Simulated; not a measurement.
**Be6N: one candidate of a structure search**

The task: take a trial cell of Be6N to zero force and stress.

Method: DFT PBE, scalar-relativistic, plane waves, PAW.

1 further run of the same task is left out (it didn't finish).

**1. Starting point**

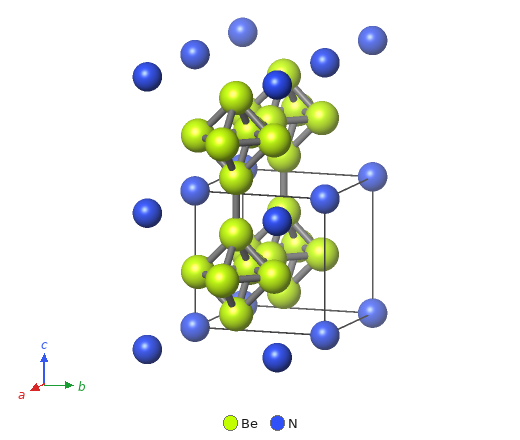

The starting structure, seen slightly off an axis (beryllium green, nitrogen blue). 2×1×2 cells are drawn. Atoms on the faces are drawn again on the opposite ones.

Coordinates:

```cif
data_structure
_symmetry_space_group_name_H-M 'P 1'
_symmetry_Int_Tables_number 1
_cell_length_a 3.7989
_cell_length_b 3.7989
_cell_length_c 3.7989
_cell_angle_alpha 90.000
_cell_angle_beta 90.000
_cell_angle_gamma 90.000
_cell_volume 54.83
loop_
_atom_site_label
_atom_site_type_symbol
_atom_site_fract_x
_atom_site_fract_y
_atom_site_fract_z
_atom_site_occupancy
Be1 Be 0.20700 0.50000 0.50000 1
Be2 Be 0.50000 0.20700 0.50000 1
Be3 Be 0.79300 0.50000 0.50000 1
Be4 Be 0.50000 0.79300 0.50000 1
Be5 Be 0.50000 0.50000 0.20700 1
Be6 Be 0.50000 0.50000 0.79300 1
N1 N 0.00000 0.00000 0.00000 1
```

Recipe of the guess: species swapped into a database cell of YbB6 (Pm-3m, No. 221), with N on the Yb sites and Be on the B sites. Its size is a rough estimate.

**2. Probe: one point on a coarse mesh**

input.yaml

```yaml
crystal:
  lattice:
    - [3.7989474, 0.0, 0.0]
    - [0.0, 3.7989474, 0.0]
    - [0.0, 0.0, 3.7989474]
  atoms:
    - { symbol: Be, position: [0.207, 0.5, 0.5] }
    - { symbol: Be, position: [0.5, 0.207, 0.5] }
    - { symbol: Be, position: [0.793, 0.5, 0.5] }
    - { symbol: Be, position: [0.5, 0.793, 0.5] }
    - { symbol: Be, position: [0.5, 0.5, 0.207] }
    - { symbol: Be, position: [0.5, 0.5, 0.793] }
    - { symbol: "N", position: [0.0, 0.0, 0.0] }
basis:
  ecutwfc: 420
kpoints:
  mp_grid: { grid: [4, 4, 4] }
hamiltonian:
  xc: pbe
scf:
  occupations: { method: gaussian, width: 0.1 }
  lower_state_search: "off"
output:
  forces: true
  stress: true
  eigenvalues: true
```

Started as:

```sh
dft run input.yaml --threads 1 --pin off --max-ram 2560MiB --backend cpu --events-out ev --progress --plain --runs-dir out
```

Standard output, shortened:

```text
[...]
SCF converged after 8 iterations
Free energy (F): -910.831187 eV
[...]
E sigma→0 (E₀):  -910.820198 eV
Entropy (-TS):   -0.021978 eV (-3.140 meV/atom)
Fermi energy:    6.403628 eV
[...]
--- Forces (eV/Å), atoms counted from 1 ---
  atom   1  Be    -8.10040974    -0.00000000     0.00000000
  atom   2  Be     0.00000000    -8.10040974     0.00000000
  atom   3  Be     8.10040974     0.00000000     0.00000000
  atom   4  Be    -0.00000000     8.10040974     0.00000000
  atom   5  Be    -0.00000000     0.00000000    -8.10040974
  atom   6  Be     0.00000000     0.00000000     8.10040974
  atom   7  N     -0.00000000     0.00000000    -0.00000000
[...]
--- Stress (GPa, compression-positive) ---
      110.070236      -0.000000       0.000000
       -0.000000     110.070236       0.000000
       -0.000000       0.000000     110.070236
  P = ⅓ Tr σ = 110.0702 GPa (1100.702 kbar)
--- Band table (eV; the first three rows and the last of 10) ---
  k-point 0: bands = ["-7.3913", "-3.2686", "2.0456", "2.0456", "2.0456", "2.0817", "5.9498", "5.9498", "6.4814", "6.4814", "6.4814", "9.3176", "9.3176", "9.3176", "12.8234", "12.8234"]
[...]
```

Run time: 0.71 s. Hardware: 1 thread of Intel Xeon at 2.60GHz (Ice Lake), shared host; peak memory 0.34 GiB.

The probe gives pressure 110.1 GPa, largest force 8.10 eV/Å, gap on this mesh none (metal). A cheap, loose relaxation comes first.

**3. Spin check on a coarse mesh**

input.yaml: that of step 2 with these lines changed.

```diff
@@ -12,3 +12,3 @@
     - { symbol: Be, position: [0.5, 0.5, 0.793] }
-    - { symbol: "N", position: [0.0, 0.0, 0.0] }
+    - { symbol: "N", position: [0.0, 0.0, 0.0], spin: 1.0 }
 basis:
@@ -26 +26,4 @@
   eigenvalues: true
+  populations: true
+magnetization:
+  spin_polarized: true
```

Started as:

```sh
dft run input.yaml --threads 1 --pin off --max-ram 2560MiB --backend cpu --events-out ev --progress --plain --runs-dir out
```

Standard output, shortened:

```text
[...]
SCF converged after 22 iterations
Magnetization: 0.2678 μB (8.6339 up, 8.3661 down)
Absolute magnetization: 0.2884 μB (∫|ρ↑−ρ↓|, with the PAW one-centre terms)
Spin contamination: 0.0039 ħ² per cell (⟨S²⟩ above its minimum at these occupations)
[...]
Free energy (F): -910.833250 eV
[...]
E sigma→0 (E₀):  -910.823830 eV
Entropy (-TS):   -0.018842 eV (-2.692 meV/atom)
Fermi energy:    6.377508 eV
[...]
--- Löwdin populations: 7 sites ---
  site symbol       q [e]    m [muB]
     0     Be      1.2763     0.0104
     1     Be      1.2763     0.0104
     2     Be      1.2763     0.0104
     3     Be      1.2763     0.0104
     4     Be      1.2763     0.0104
     5     Be      1.2763     0.0104
     6      N      5.7590     0.2090
  spilling = 0.210782 (of n_electrons = 17.000000)
```

It took 2.8 s on 1 thread of Intel Xeon at 2.60GHz (Ice Lake), shared host; peak memory 0.34 GiB.

By site:

| atom | moment in the atom's sphere (μB) | Löwdin electrons |
| --- | --- | --- |
| Be1 | 0.01 | 1.28 |
| Be2 | 0.01 | 1.28 |
| Be3 | 0.01 | 1.28 |
| Be4 | 0.01 | 1.28 |
| Be5 | 0.01 | 1.28 |
| Be6 | 0.01 | 1.28 |
| N7 | 0.21 | 5.76 |

The Löwdin counts miss 3.58 of the 17 electrons, which the atomic orbitals do not span, so they are no charges.

The same cell is solved with trial moments on N. The largest site moment that stays is 0.21 μB and the cell's total 0.27 μB. The workflow keeps spin only above 0.25 μB on a site, so the next run goes without spin.

(Continued in part 2 of 4.)
